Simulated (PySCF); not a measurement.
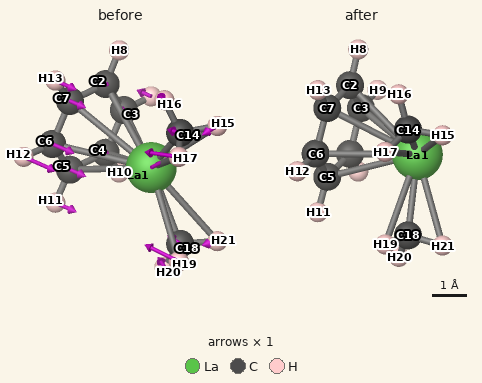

The structure of C₈H₁₂La (charge +1) before (left) and after (right) a relaxation, at one scale. The purple arrows give the displacements, at their true length.

Style: ball-and-stick. Shown from a free direction.

The start is a saddle point found before, displaced along its imaginary mode.

Theory: RKS BP86, La lcecp-1-SVP with ECP46, C def2-SVP, H def2-SVP; non-relativistic Hamiltonian with scalar-relativistic core potentials; density fitting in PySCF. (symmetry kept (Cs))

Question: What changed between the two?

Answer: The run was cut off at its time limit before the relaxation converged, so the last structure is only a point on the way. The energy falls by 0.352 eV in 52 geometry steps. Largest force component: 0.56 eV/Å at the start, 0.036 eV/Å at the end. The largest move after the best rigid fit is that of H12, 1.25 Å. By element the largest moves are H 1.25 Å, La 1.03 Å, C 0.85 Å. Some distances before and after: La1–C2 3.239 → 3.027 Å, La1–C5 3.234 → 3.028 Å, La1–C3 3.233 → 3.039 Å, La1–C6 3.220 → 3.036 Å. Among the angles between lasting bonds that change: La1–C14–H15 107.0° → 100.8°, La1–C14–H16 117.6° → 121.4°, La1–C3–H9 117.7° → 119.8°. The run took 10 min on 4 threads of Arm Neoverse V2, with other jobs on the host, peak memory 4.7 GiB.
